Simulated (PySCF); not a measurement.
## Excited-state calculation, with input and output: C$_{5}$H$_{2}$F$_{3}$O$_{2}$ (charge −1)

C$_{5}$H$_{2}$F$_{3}$O$_{2}$, charge −1, SMILES O=C([O-])C#CCC(F)(F)F, computed with TDA B97-2/6-31G, vertical, gas phase, core orbitals frozen in the response (PySCF 2.14.0).

The geometry comes from this level: GFN2-xTB. It belongs to a series of runs on one base structure; here: B97-2/6-31G; 25 states, TDA; grid level 1; guess vsap.

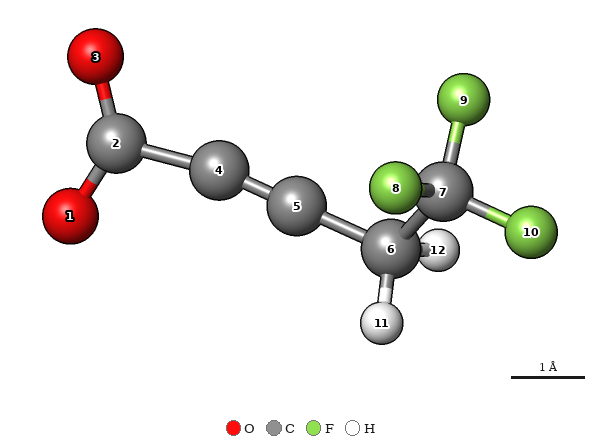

Figure 1. The structure as given in the input (ball-and-stick view, seen at a tilt; atoms are numbered from 1 in the order of the input). Bond lengths as drawn: C–C 1.20 to 1.54 Å, C–F 1.34 to 1.36 Å, C–H 1.09 to 1.10 Å and C–O 1.23 Å.

## Input file
```
{"job": {"kind": "uv", "xc": "B97-2", "basis": "6-31G", "nstates": 25, "ntriplets": 0, "tda": true, "scf": {"guess": "vsap"}, "grid": 1}, "charge": -1, "multiplicity": 1}
O      3.558099     0.244235    -1.160363
C      3.008157     0.719044    -0.162611
O      3.420966     1.439644     0.742163
C      1.534100     0.284790    -0.073804
C      0.442332    -0.214296    -0.157939
C     -0.887150    -0.816641    -0.254066
C     -1.953316     0.061613     0.362707
F     -2.085033     1.255550    -0.231617
F     -1.779736     0.294511     1.670774
F     -3.185263    -0.517590     0.268217
H     -1.162048    -0.975317    -1.302318
H     -0.909911    -1.776227     0.272828
```

The first line tells a small driver script what to run in PySCF; the rest is the geometry in Å.

Run on 1 CPU thread, shared host.

Launch command:
```bash
OMP_NUM_THREADS=1 python <driver script> task.json out
```

## Output
```
final grid: 57104 points
cycle   1  E = -640.8200818517  dE = -1.481e-01  |g| = 1.449e+00  |ddm| = 3.986e+00
cycle   2  E = -640.3870440411  dE =  4.330e-01  |g| = 2.068e+00  |ddm| = 3.986e+00
cycle   3  E = -641.2495698736  dE = -8.625e-01  |g| = 5.139e-01  |ddm| = 2.431e+00
cycle   4  E = -641.3105261201  dE = -6.096e-02  |g| = 1.330e-01  |ddm| = 6.059e-01
cycle   5  E = -641.3143261947  dE = -3.800e-03  |g| = 4.590e-02  |ddm| = 1.888e-01
cycle   6  E = -641.3147652632  dE = -4.391e-04  |g| = 1.113e-02  |ddm| = 4.977e-02
cycle   7  E = -641.3147920331  dE = -2.677e-05  |g| = 1.815e-03  |ddm| = 1.595e-02
cycle   8  E = -641.3147925179  dE = -4.848e-07  |g| = 9.394e-04  |ddm| = 2.722e-03
cycle   9  E = -641.3147926535  dE = -1.356e-07  |g| = 5.011e-04  |ddm| = 1.382e-03
cycle  10  E = -641.3147927036  dE = -5.009e-08  |g| = 8.209e-05  |ddm| = 7.296e-04
cycle  11  E = -641.3147927052  dE = -1.563e-09  |g| = 1.575e-05  |ddm| = 1.735e-04
cycle  12  E = -641.3147927052  dE = -4.025e-11  |g| = 7.719e-06  |ddm| = 2.905e-05
converged SCF energy = -641.3147927052

Static polarisability (au): isotropic 54.115, principal 32.110 46.575 83.659

Singlet excitations
state   eV       nm        f      main configurations
  1   4.5845    270.4   0.00118   H->L 0.95
  2   5.0488    245.6   0.00243   H-1->L 0.94
  3   5.6903    217.9   0.03858   H-2->L 0.48, H->L+1 0.25, H-1->L+1 0.17
  4   5.7150    216.9   0.02749   H->L+1 0.61, H-1->L+1 0.18, H-2->L 0.11
  5   5.9697    207.7   0.00414   H-2->L+1 0.78, H-1->L+1 0.17
  6   6.3528    195.2   0.02652   H-1->L+1 0.39, H-2->L 0.29, H-2->L+1 0.14
  7   6.5955    188.0   0.00252   H-4->L 0.44, H->L+2 0.41
  8   6.6922    185.3   0.00796   H->L+2 0.49, H-4->L 0.23, H-3->L 0.16
  9   6.9324    178.8   0.01874   H->L+3 0.50, H-4->L 0.19, H-3->L 0.13
 10   7.0408    176.1   0.00205   H-1->L+2 0.75, H-3->L+1 0.09
 11   7.0544    175.8   0.01090   H-3->L+1 0.54, H-1->L+2 0.17, H->L+3 0.13
 12   7.2144    171.9   0.01615   H->L+4 0.43, H-4->L+1 0.14, H-3->L+1 0.11
 13   7.2536    170.9   0.02474   H->L+4 0.51, H-4->L+1 0.14, H-1->L+3 0.10
 14   7.3015    169.8   0.00784   H-2->L+2 0.56, H-1->L+3 0.18, H-2->L+3 0.13
 15   7.4212    167.1   0.01614   H-2->L+3 0.48, H-1->L+3 0.37
 16   7.6359    162.4   0.02592   H-1->L+4 0.91
 17   7.6542    162.0   0.03146   H-2->L+3 0.34, H-2->L+2 0.26, H-1->L+3 0.17
 18   7.6970    161.1   0.00162   H-2->L+4 0.96
 19   8.1701    151.8   0.00052   H->L+5 0.81, H->L+7 0.09
 20   8.4620    146.5   0.07560   H-3->L+2 0.73, H-4->L+1 0.10
 21   8.5298    145.4   0.00210   H-1->L+5 0.81, H-1->L+7 0.10
 22   8.5915    144.3   0.15866   H-3->L+3 0.32, H-4->L+1 0.18, H-4->L+2 0.18
 23   8.7432    141.8   0.00955   H-3->L+3 0.47, H-4->L+2 0.29, H-3->L+2 0.13
 24   8.8882    139.5   0.05915   H-4->L+2 0.42, H-4->L+3 0.35
 25   8.9995    137.8   0.00073   H-3->L+4 0.94
```

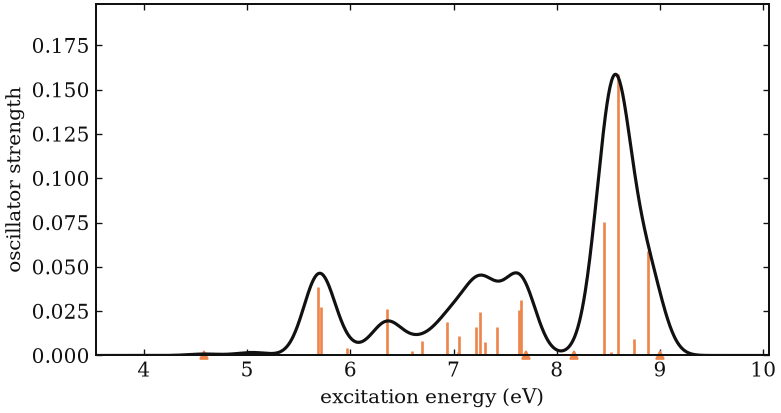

Figure 2. Computed excitations as sticks (degenerate states added up, dark ones marked on the axis), with a Gaussian envelope of 0.35 eV full width at half maximum, scaled to the tallest. Of the 25 states the lowest lies at 4.58 eV (f = 0.001); the strongest line is at 8.59 eV, or 144 nm (f = 0.159).

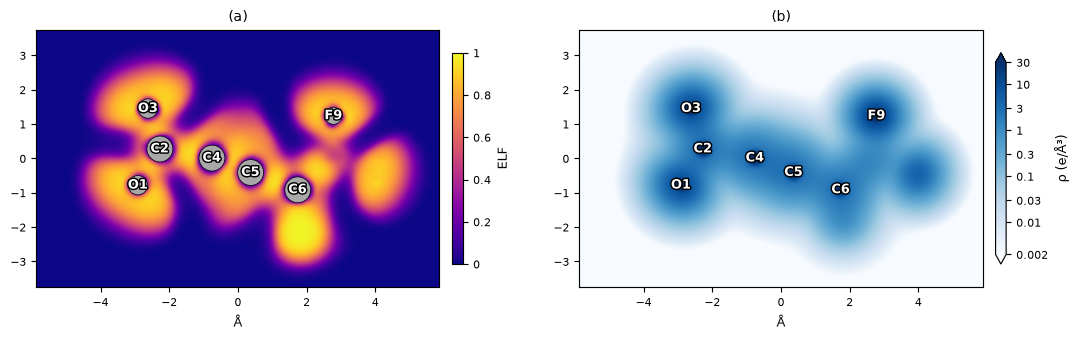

Figure 3. (a) electron localisation function; (b) electron density on the plane of atoms O1, C2 and C4. Grey discs, where drawn, cover atomic cores. C–C (1.20 Å): ρ at the midpoint is about 2.6 e/Å³; the ELF peaks at about 0.85 between the atoms (a multiple bond by its length, whose ELF region spreads away from the axis). C–O (1.23 Å): ρ is about 2.9 e/Å³ halfway; the ELF peaks at about 0.85 between the atoms (a double or triple bond).

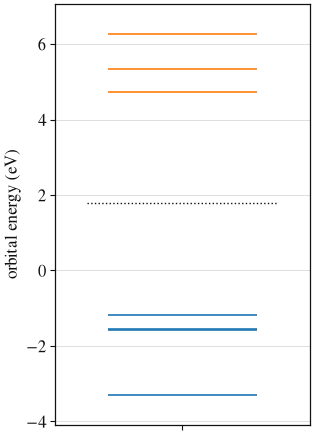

Figure 4. Orbital energies near the frontier; the dotted line parts filled from empty levels, and levels within 0.02 eV of each other stand side by side. Highest filled −1.18 eV, lowest empty 4.74 eV, 5.92 eV apart.

## Key numbers

| quantity | value |
| --- | --- |
| outcome | converged |
| total energy | −641.314793 hartree |
| HOMO | −1.18 eV |
| LUMO | 4.74 eV |
| mean polarisability | 54.11 a.u. |
| lowest excitation | 4.58 eV |
| wall time | 26 s |
| peak memory | 0.53 GiB |

## Notes

Settings chosen away from the usual ones: B97-2/6-31G; 25 states, TDA; grid level 1; guess vsap. The basis has no diffuse functions, and an anion's excited states can lie above the energy that detaches an electron; such roots aren't bound states.

Hardware: one thread of Intel Xeon Platinum 8259CL. The machine was shared with other jobs.
